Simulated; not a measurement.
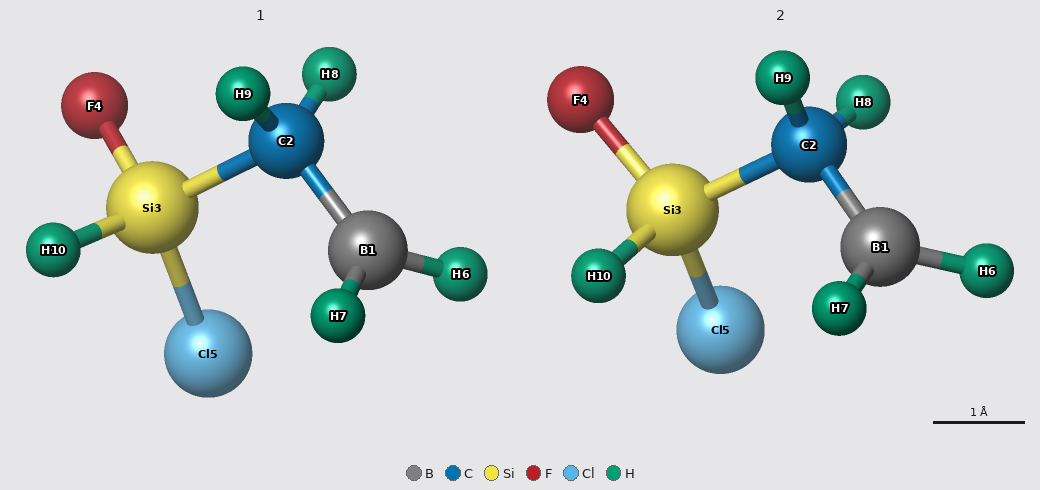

Two geometries of CH$_{5}$BClFSi (coarse preliminary run), drawn at one scale. One is the start of a relaxation, the other its converged end. Style: ball-and-stick. Shown at a tilt.

The calculation used an electronic-structure code, RKS PBE-D4/def2-SVP. Set-up: force threshold 0.03 eV/Å; at most 200 steps.

### Which of the two is the end point?

Structure 1 is the relaxed one. The start comes from a force field. After 15 accepted moves (16 points after the start) the energy has fallen by 0.251 eV. Largest force component: 1.6 eV/Å at the start, 0.021 eV/Å at the end. The line search rejected the trial step at point 11 of the run, counted from 0. The forces were under the threshold at step 12 (counted from 0), but the run went on from there. Cl5 moves most after the best rigid fit: 0.51 Å. Largest moves by element: Cl 0.51 Å, F 0.50 Å, H 0.43 Å, B 0.20 Å, C 0.16 Å, Si 0.08 Å. Among the contacts that change: Si3–F4 1.687 → 1.635 Å, C2–H8 1.068 → 1.109 Å, B1–H6 1.253 → 1.215 Å, B1–H7 1.182 → 1.219 Å. Bond angles that change, for instance: Si3–C2–H9 111.3° → 102.7°, B1–C2–H9 105.3° → 113.6°, C2–Si3–H10 107.8° → 113.6°. Among other motions, groups turn about C2–Si3 by about 30°. The run took 24 s on 4 threads of Arm Neoverse V1, with other jobs on the host.
